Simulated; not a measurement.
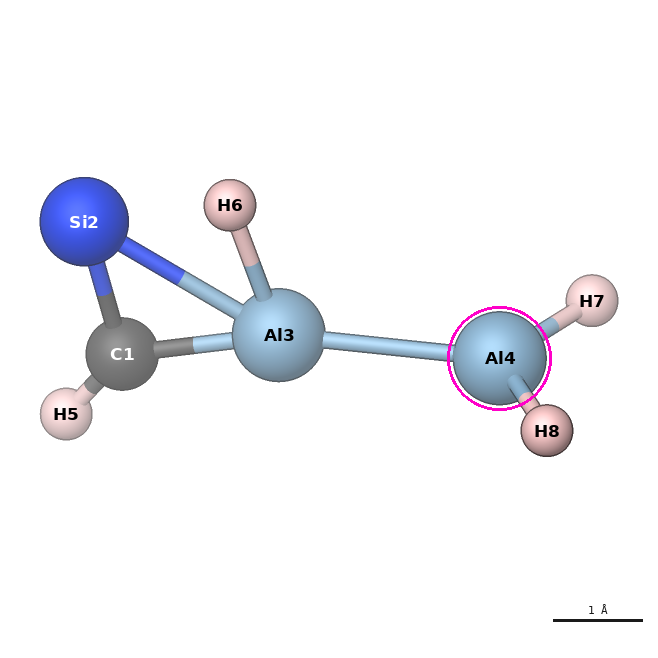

Orthographic view. Atoms fade into the background with distance from the viewer. Computed geometry: PBE-D4/def2-SVP optimisation. No frequency run is at hand to confirm it as a minimum.

**Name the neighbours of the circled atom.**

The circled atom is Al4; it is bonded to Al3, H7, H8.

**Which atom is farthest from the viewer?**

H5, 1.2 Å behind the mean position.

**Which atom is nearest the viewer?**

H8, 1.5 Å in front of the mean position.

**Of Al4 and H7, which is nearer the viewer?**

Al4; the bond to H7 points away from the viewer, so it looks shorter than its 1.60 Å.

The calculation behind this (8 atoms in its input) took 15 s of wall time on 2 threads of AMD EPYC 7R13. The host was shared with other jobs. The program was a development build.
